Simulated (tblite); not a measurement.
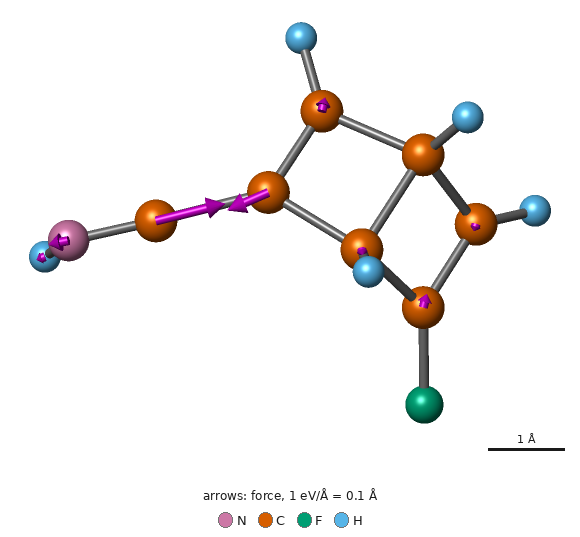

Starting geometry of C₇H₅FN (multiplicity 2) with the computed forces as purple arrows. Style: ball-and-stick. Shown face on.

Method: tblite, GFN2-xTB geometry optimisation, gas phase. 

What follows when this structure is relaxed?

It isn't relaxed: the largest force vector, on a C atom, is 9.48 eV/Å. The final displacements have little in common with the starting forces (cosine between the two patterns 0.23). After 49 geometry steps the energy has fallen by 1.135 eV. The largest move after the best rigid fit is that of an H atom, 0.37 Å. Largest moves by element: H 0.37 Å, C 0.30 Å, F 0.24 Å, N 0.20 Å. Near-neighbour distances that change, for instance: C–C 1.529 → 1.327 Å, C–C 1.340 → 1.391 Å, C–N 1.180 → 1.214 Å, C–C 1.525 → 1.495 Å. Among the angles between lasting bonds that change: N–C–C 178.3° → 163.6°, C–N–H 110.3° → 123.3°, C–C–H 116.2° → 125.5°. Cost: 0.46 s on 1 thread of Arm Neoverse N1 (shared host).
